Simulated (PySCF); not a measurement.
C$_{6}$H$_{12}$OSi$_{2}$

| atom | x (Å) | y (Å) | z (Å) |
| --- | --- | --- | --- |
| C | -3.0611 | 0.2857 | 0.0705 |
| C | -1.7560 | 1.0769 | 0.0299 |
| Si | -0.3329 | 0.1662 | -0.7731 |
| O | -0.8771 | -0.1680 | -2.3252 |
| C | 1.2043 | 1.2349 | -0.8312 |
| C | 2.3940 | 0.9357 | -0.2733 |
| Si | 2.7500 | -0.6343 | 0.6823 |
| C | 1.2437 | -1.7465 | 0.6898 |
| C | 0.0612 | -1.4308 | 0.1257 |
| H | -3.3702 | -0.0201 | -0.9406 |
| H | -2.9608 | -0.6301 | 0.6743 |
| H | -3.8825 | 0.8747 | 0.5079 |
| H | -1.4404 | 1.3717 | 1.0460 |
| H | -1.8939 | 2.0199 | -0.5286 |
| H | -0.2727 | -0.6692 | -2.8804 |
| H | 1.1172 | 2.1908 | -1.3714 |
| H | 3.2189 | 1.6567 | -0.3791 |
| H | 3.9140 | -1.3524 | 0.0696 |
| H | 3.1517 | -0.3007 | 2.0869 |
| H | 1.3423 | -2.7214 | 1.1911 |
| H | -0.7507 | -2.1722 | 0.1915 |

Geometry: PBE0-D3(BJ)/def2-SVP.

The calculation used PySCF, PBE0/pcSseg-1, SCF density, gas phase, non-relativistic.

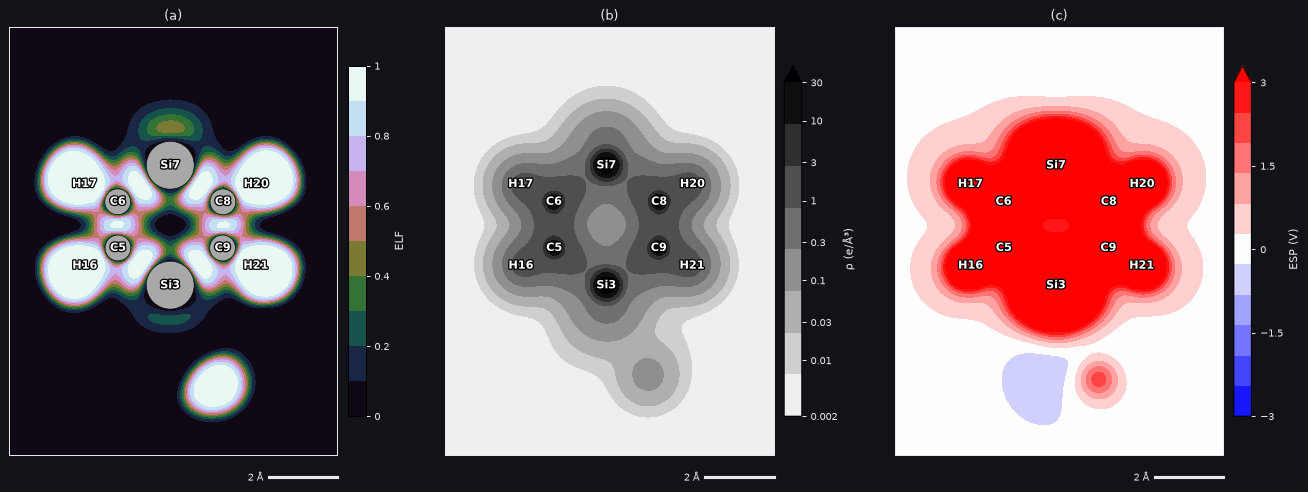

Figure 1. (a) ELF; (b) total electron density; (c) molecular electrostatic potential on the plane of atoms Si3, C9 and H21. Grey discs cover the atomic cores in the ELF map.

Question: What does the map show?

Answer: The plane passes through Si, C and H nuclei. C–C (1.35 Å): ρ is about 2.2 e/Å³ halfway; the ELF peaks at about 0.95 between the atoms: a covalent bond. C–Si (1.87 Å): ρ at the midpoint is about 0.97 e/Å³; the ELF peaks at about 1 between the atoms, as expected for a shared electron pair. C–H (1.10 Å): ρ is about 1.9 e/Å³ halfway; the ELF climbs to about 1 towards the hydrogen, as it does in any bond to H: an ordinary covalent bond to hydrogen. In this plane, outside the dense part of the molecule, the potential is most negative (−0.6 V) near H10, which lies off the plane.

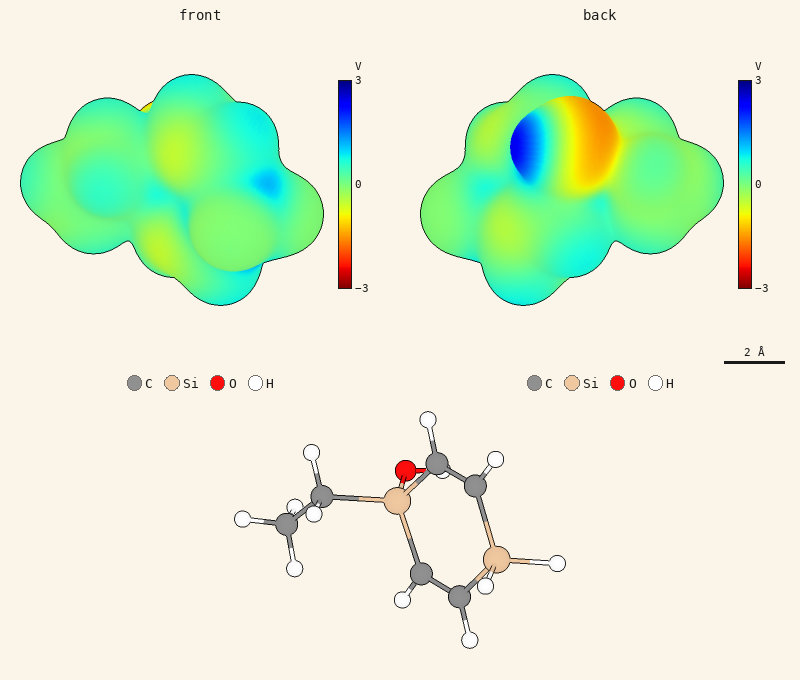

Figure 2. The molecular electrostatic potential painted on the density surface at 0.002 e/bohr³, seen from the front and from behind; the colour scale runs from red (negative) to blue (positive). The bare structure is drawn below in the same view.

Question: Describe the electrostatic potential map.

Answer: The most negative region (about −1.5 V, or −35 kcal/mol for a unit charge) lies over O4, the most positive (about +2.2 V, or +51 kcal/mol for a unit charge) over H15. O4 is a likely acceptor of a hydrogen bond.

Question: What dipole moment does the calculation give?

Answer: Its dipole moment is 0.64 D.

Run time: the PBE0/pcSseg-1 NMR shielding run behind this (21 atoms in its input) took 1.9 min (wall time) on one thread of Arm Neoverse N1, with a peak memory of 1.1 GiB. The host was shared with other jobs.
